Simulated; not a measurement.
# Zn2SiN: a trial structure relaxed

Aim: relax a trial structure of Zn2SiN and see where it ends.

Program: an electronic-structure code. Level of theory: DFT PBE, scalar-relativistic, plane waves, PAW. These are calculated values, not measurements.

## Step 1: The structure to begin with

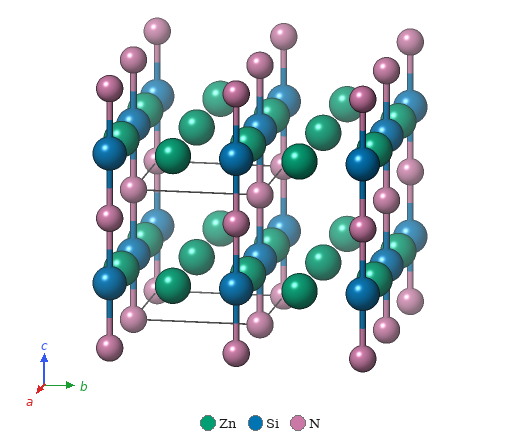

The starting structure, seen slightly off an axis (zinc teal, silicon blue, nitrogen pink). 2×2×2 cells are drawn. Atoms on the faces are drawn again on the opposite ones.

Coordinates:

```cif
data_structure
_symmetry_space_group_name_H-M 'P 1'
_symmetry_Int_Tables_number 1
_cell_length_a 3.8121
_cell_length_b 3.8121
_cell_length_c 3.9419
_cell_angle_alpha 90.000
_cell_angle_beta 90.000
_cell_angle_gamma 90.000
_cell_volume 57.28
loop_
_atom_site_label
_atom_site_type_symbol
_atom_site_fract_x
_atom_site_fract_y
_atom_site_fract_z
_atom_site_occupancy
Zn1 Zn 0.00000 0.50000 0.50000 1
Zn2 Zn 0.50000 0.00000 0.50000 1
Si1 Si 0.00000 0.00000 0.50000 1
N1 N 0.00000 0.00000 0.00000 1
```

The cell is invented: random cell by space group and Wyckoff sites (P4/mmm, No. 123). The dimensions are guesses.

## Step 2: The guess as it stands, on a coarse mesh

Contents of input.yaml:

```yaml
crystal:
  lattice:
    - [3.81208195, 0.0, 0.0]
    - [0.0, 3.81208195, 0.0]
    - [0.0, 0.0, 3.94193969]
  atoms:
    - { symbol: Zn, position: [0.0, 0.5, 0.5] }
    - { symbol: Zn, position: [0.5, 0.0, 0.5] }
    - { symbol: Si, position: [0.0, 0.0, 0.5] }
    - { symbol: "N", position: [0.0, 0.0, 0.0] }
basis:
  ecutwfc: 420
kpoints:
  mp_grid: { grid: [4, 4, 4] }
hamiltonian:
  xc: pbe
scf:
  occupations: { method: gaussian, width: 0.1 }
  lower_state_search: "off"
output:
  forces: true
  stress: true
  eigenvalues: true
```

Run with:

```sh
$ dft run input.yaml --threads 1 --pin off --max-ram 2560MiB --backend cpu --events-out ev --progress --plain --runs-dir out
```

The program printed (excerpt; [...] marks lines left out):

```text
[...]
SCF converged after 8 iterations
Free energy (F): -7649.032170 eV
[...]
E sigma→0 (E₀):  -7649.027007 eV
Entropy (-TS):   -0.010327 eV (-2.582 meV/atom)
Fermi energy:    8.868115 eV
[...]
--- Forces (eV/Å), atoms counted from 1 ---
  atom   1  Zn     0.00000000    -0.00000000     0.00000000
  atom   2  Zn    -0.00000000     0.00000000     0.00000000
  atom   3  Si    -0.00000000    -0.00000000     0.00000000
  atom   4  N     -0.00000000    -0.00000000     0.00000000
[...]
--- Stress (GPa, compression-positive) ---
       88.414947       0.000000       0.000000
        0.000000      88.414947       0.000000
        0.000000       0.000000     -15.402577
  P = ⅓ Tr σ = 53.8091 GPa (538.091 kbar)
--- Band table (eV; the first three rows and the last of 18) ---
  k-point 0: bands = ["-6.8374", "-2.2288", "-1.0585", "-0.5007", "-0.2811", "-0.2811", "-0.1795", "0.4925", "0.4925", "0.5199", "0.6070", "1.8912", "2.5637", "4.3956", "4.3956", "9.6673", "9.7726", "9.7726", "11.6116", "13.5381", "17.5670"]
[...]
```

Run time: 6.4 s. Hardware: 1 thread of Intel Xeon at 2.50GHz (Skylake/Cascade Lake), shared host; peak memory 0.34 GiB.

Read-out: pressure 53.8 GPa, largest force 0.00 eV/Å, gap on this mesh none (metal). A guess like this is first relaxed loosely on the coarse mesh.

## Step 3: Spin check on a coarse mesh

input.yaml, as its differences from that of step 2:

```diff
@@ -9,3 +9,3 @@
     - { symbol: Si, position: [0.0, 0.0, 0.5] }
-    - { symbol: "N", position: [0.0, 0.0, 0.0] }
+    - { symbol: "N", position: [0.0, 0.0, 0.0], spin: 1.0 }
 basis:
@@ -23 +23,4 @@
   eigenvalues: true
+  populations: true
+magnetization:
+  spin_polarized: true
```

Run with:

```sh
$ dft run input.yaml --threads 1 --pin off --max-ram 2560MiB --backend cpu --events-out ev --progress --plain --runs-dir out
```

The program printed (excerpt; [...] marks lines left out):

```text
[...]
SCF converged after 22 iterations
Magnetization: 0.0000 μB (16.5000 up, 16.5000 down)
Absolute magnetization: 0.0000 μB (∫|ρ↑−ρ↓|, with the PAW one-centre terms)
Spin contamination: 0.0000 ħ² per cell (⟨S²⟩ above its minimum at these occupations)
[...]
  k-point 0 ↑: bands = ["-6.8375", "-2.2288", "-1.0586", "-0.5008", "-0.2812", "-0.2812", "-0.1795", "0.4924", "0.4924", "0.5198", "0.6070", "1.8912", "2.5637", "4.3956", "4.3956", "9.6673", "9.7726", "9.7726", "11.6116", "13.5381", "17.5670"]
[...]
--- Löwdin populations: 4 sites ---
  site symbol       q [e]    m [muB]
     0     Zn     10.6758     0.0000
     1     Zn     10.6758     0.0000
     2     Si      4.9010     0.0000
     3      N      5.9821     0.0000
  spilling = 0.023190 (of n_electrons = 33.000000)
```

Wall time 22 s (1 thread of Intel Xeon at 2.50GHz (Skylake/Cascade Lake), shared host); peak memory 0.36 GiB.

Per atom:

```tsv
atom	Löwdin electrons
Zn1	10.68
Zn2	10.68
Si3	4.90
N4	5.98
```

The Löwdin counts miss 0.77 of the 33 electrons, which the atomic orbitals do not span, so they are no charges.

The same cell is solved with trial moments on N. The largest site moment that stays is 0.00 μB and the cell's total 0.00 μB. The workflow keeps spin only above 0.25 μB on a site, so the next run goes without spin.

(Part 1 of 4 ends here.)
